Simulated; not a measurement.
# Al(100): dipole of the cell against applied field, fitted and tested on a withheld row

System: Al(100), 9 Al in the cell. Cell as run: a = 2.864, b = 2.864, c = 34.200 Å, angles 90.0, 90.0, 90.0°, 9 atoms. From the study “How Al(100) screens a field”.

Method: plane-wave DFT, PBE, built-in PAW; screening of a field by a metal slab. The program's warnings: xc potential rough in thin density. The atoms are held at bulk positions with the tabulated experimental lattice constant.

The table, with one value held back:

| applied field (V/Å) | dipole of the cell (e·Å) |
| --- | --- |
| -0.2 | -0.1769 |
| -0.1 | -0.0884 |
| -0.05 | ? |
| 0 | 0.0000 |
| 0.05 | 0.0442 |
| 0.1 | 0.0884 |
| 0.2 | 0.1769 |
| 0.4 | 0.3539 |

**Question.** Fit the rows given and predict the dipole of the cell at applied field = -0.05 V/Å.

**Law.** In a weak field the induced dipole is proportional to the field, so the points should lie on a straight line whose intercept is the permanent dipole. In symbols, p = c0 + c1 F, with dipole of the cell in e·Å.

**Fit.** Least squares on 7 rows: the means are 0.0642857 for F and 0.0568714 for the value; the sums about the means are Sxx = 0.233571 and Sxy = 0.206618. So c1 = Sxy/Sxx = 0.884602 and c0 = 0.0568714 − c1 × 0.0642857 = 4.1284e-6.

| applied field (V/Å) | computed | fit | computed − fit |
| --- | --- | --- | --- |
| -0.2 | -0.1769 | -0.17692 | 0.00002 |
| -0.1 | -0.0884 | -0.08846 | 0.00006 |
| 0 | 0.0000 | 0.00000 | 0.00000 |
| 0.05 | 0.0442 | 0.04423 | -0.00003 |
| 0.1 | 0.0884 | 0.08846 | -0.00006 |
| 0.2 | 0.1769 | 0.17692 | -0.00002 |
| 0.4 | 0.3539 | 0.35384 | 0.00006 |

The slope, 0.885 e Å²/V, is the response of the cell; times 14.40 eV Å it is a polarisability volume α of 12.7 Å³. Over the cell's area of 8.201 Å², 4πα/A = 19.5 Å, which in a slab model is d (1 − 1/ε).

**Prediction.** At applied field = -0.05 V/Å the law predicts -0.04423 e·Å. The computed value is -0.0442 e·Å, within one unit of its last digit of the prediction. The row lies between fitted rows, so this is an interpolation. The miss is of the size of the rounding of the printed values.

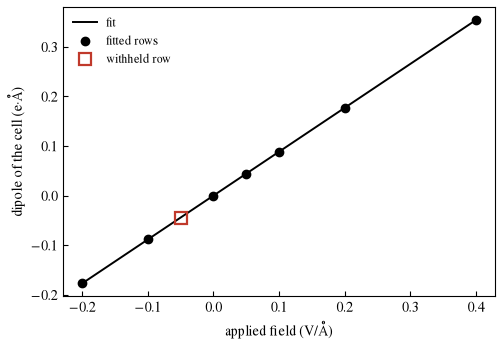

The rows, the fitted law and the withheld row.

Measured cost of this study's runs, whether or not they are used above (SCF, PBE, Al, 9 atoms, k-mesh 18×18×1, cutoff 420 eV): 8 runs, 40 to 49 s each, on 2 threads of Arm Neoverse N1, shared host.

[Hosts, paths, dates, database ids (printed as entryN), source tags and the programs' standing remarks are cut or masked in the printed files.]

[Maps of the electrostatic potential energy from the program leave out the sawtooth potential of an applied field or a dipole correction, so their vacuum need not be flat; planar profiles and work functions include it.]
